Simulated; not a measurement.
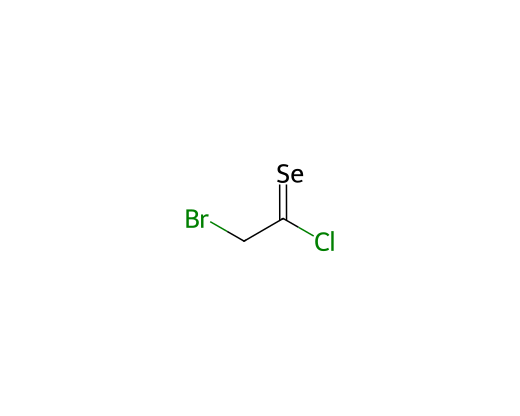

Write the SMILES.

ClC(=[Se])CBr

What is the molecular formula?

C2H2BrClSe.

An optimisation with PBE0-D4/def2-TZVP gave a structure of which point group?

C1. Other conformers may differ.

More results for the same structure follow; atom numbers are the same in all pictures, views and colours differ. The geometry was computed by an optimisation with PBE0-D4/def2-TZVP.

### Geometry

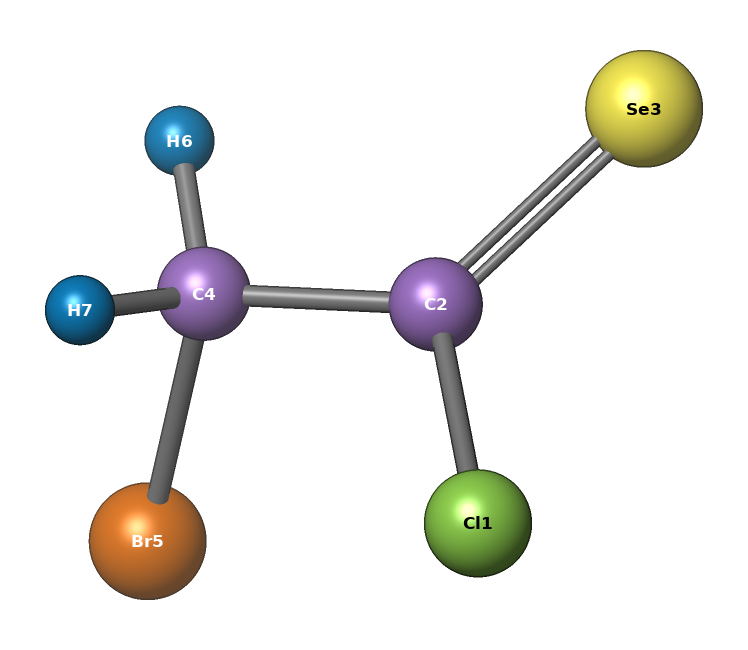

Numbered structure.

What is the geometry at C2?

C2 has 3 neighbours (Cl1 at 1.72, Se3 at 1.75, C4 at 1.49 Å); the arrangement is trigonal planar.

Describe the coordination of atom 4.

C4 has 4 neighbours (C2 at 1.49, Br5 at 1.95, H6 at 1.08, H7 at 1.09 Å); the arrangement is tetrahedral.

What is the dihedral angle Cl1–C2–C4–Br5?

70° in size, that is gauche.

### Charges

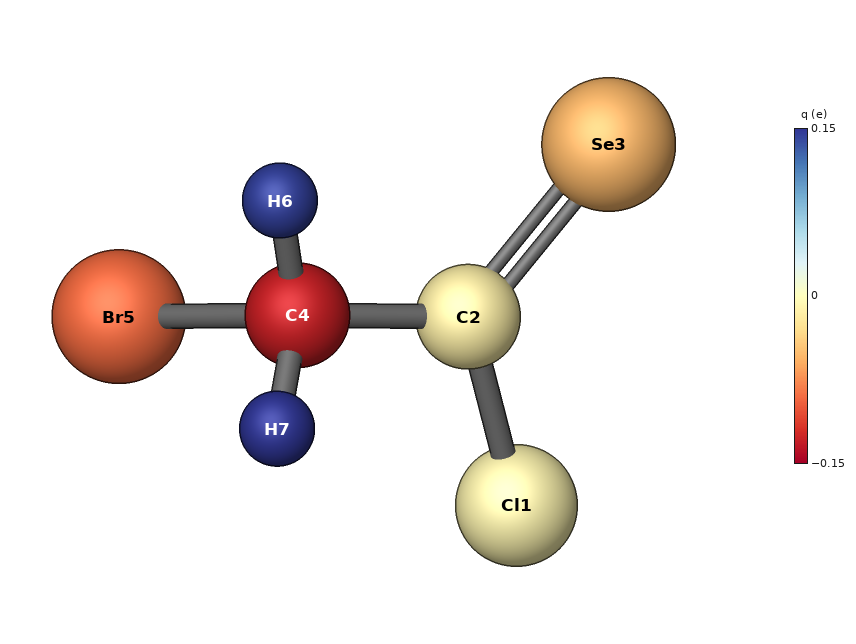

Atoms are coloured by their Mulliken charges. Level of theory: RKS PBE-D4/def2-TZVPP.

List the Mulliken charges.

| atom | value (e) |
| --- | --- |
| Cl1 | −0.01 |
| C2 | −0.01 |
| Se3 | −0.05 |
| C4 | −0.13 |
| Br5 | −0.09 |
| H6 | 0.14 |
| H7 | 0.15 |

### Dipole moment

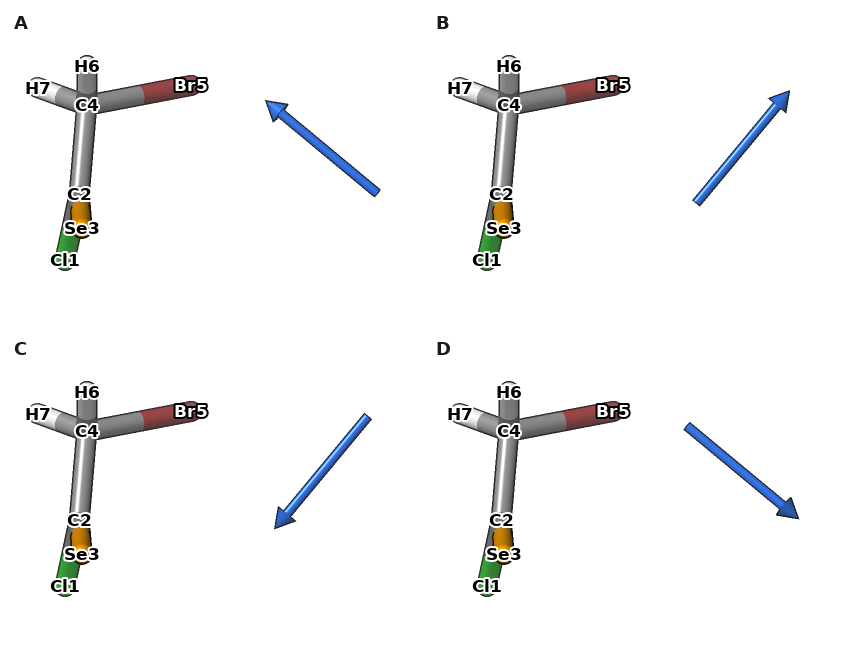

The same molecule four times, each with an arrow. Properties computed with RKS PBE0-D4/def2-TZVP.

Which arrow points along the dipole moment, from the negative to the positive end?

A. The dipole moment is 1.48 D; it points from the side of Se3 to the side of H7 (the outermost atoms at the two ends).

### Levels of theory compared

Program: an electronic-structure code.

Compare HOMO energy (eV), vertical IP (eV), HOMO–LUMO gap (eV) at these levels: B3LYP-D4/def2-TZVPP; PBE-D4/def2-TZVPP; PBE0-D4/def2-TZVPP; r2SCAN-D4/def2-TZVPP; ωB97M-V/def2-TZVPP; ωB97X-V/def2-TZVPP.

```csv
level,HOMO energy (eV),vertical IP (eV),HOMO–LUMO gap (eV)
B3LYP-D4/def2-TZVPP,−6.65,8.92,3.27
PBE-D4/def2-TZVPP,−5.73,8.71,1.76
PBE0-D4/def2-TZVPP,−6.90,8.88,3.69
r2SCAN-D4/def2-TZVPP,−5.99,8.82,2.03
ωB97M-V/def2-TZVPP,−9.06,8.90,7.87
ωB97X-V/def2-TZVPP,−9.21,8.96,8.04
```

### Thermal motion

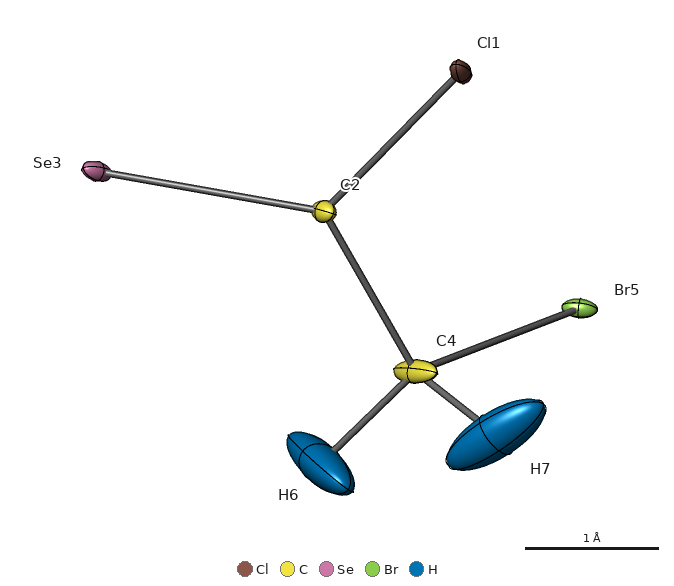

Displacement ellipsoids at the 50 % level, from the internal vibrations of the free molecule (harmonic, no overall translation or rotation; no half-axis is drawn under 0.075 Å). Vibrations computed with RKS PBE0-D4/def2-TZVP. Temperature: 200 K.

Which atom has the largest mean-square displacement?

H6, with U_eq = 0.0435 Å².

Does H6 move more along its bond or across it?

Across it: the root-mean-square amplitude is 0.144 Å along the bond and up to 0.325 Å across, since bending and torsion are softer than stretching.

Give the displacement parameters, one line for each set of equivalent atoms.

| atom | U_eq (Å²) | rms amplitudes (Å) |
| --- | --- | --- |
| Cl1 | 0.0056 | 0.016, 0.044, 0.121 |
| C2 | 0.0047 | 0.042, 0.055, 0.097 |
| Se3 | 0.0030 | 0.009, 0.017, 0.093 |
| C4 | 0.0119 | 0.045, 0.058, 0.174 |
| Br5 | 0.0030 | 0.007, 0.038, 0.087 |
| H6 | 0.0435 | 0.094, 0.127, 0.325 |
| H7 | 0.0387 | 0.105, 0.125, 0.299 |

Mulliken values depend strongly on the basis set and can even reverse the polarity of a bond.

Run times: 14 timed runs behind this (inputs of 7 atoms) took 4.9 to 78 s of wall time each (median 19 s), on 2 threads of AMD EPYC 7R13, plus one NVIDIA H100 GPU for 2 of the runs. Of these: PBE-D4/def2-TZVPP single point, 4.9 s on 2 threads; B3LYP-D4/def2-TZVPP single point, 13 s on 2 threads; wB97X-V/def2-TZVPP single point, 17 s on 2 threads; wB97M-V/def2-TZVPP single point, 27 s on 2 threads; B3LYP-D4/def2-TZVPP, 31 s on 2 threads; PBE0-D4/def2-TZVP vibrational analysis, 78 s on one NVIDIA H100 GPU, with 2 threads. Launch command of the longest: `dft run in.yaml --threads 2 --pin off --events-out ev --progress --plain --max-ram 22528MiB --backend cuda --devices 0, --max-vram 18GiB`. The times give a sense of scale, and aren't a controlled comparison. The hosts and some GPUs were shared, and the program was a development build.
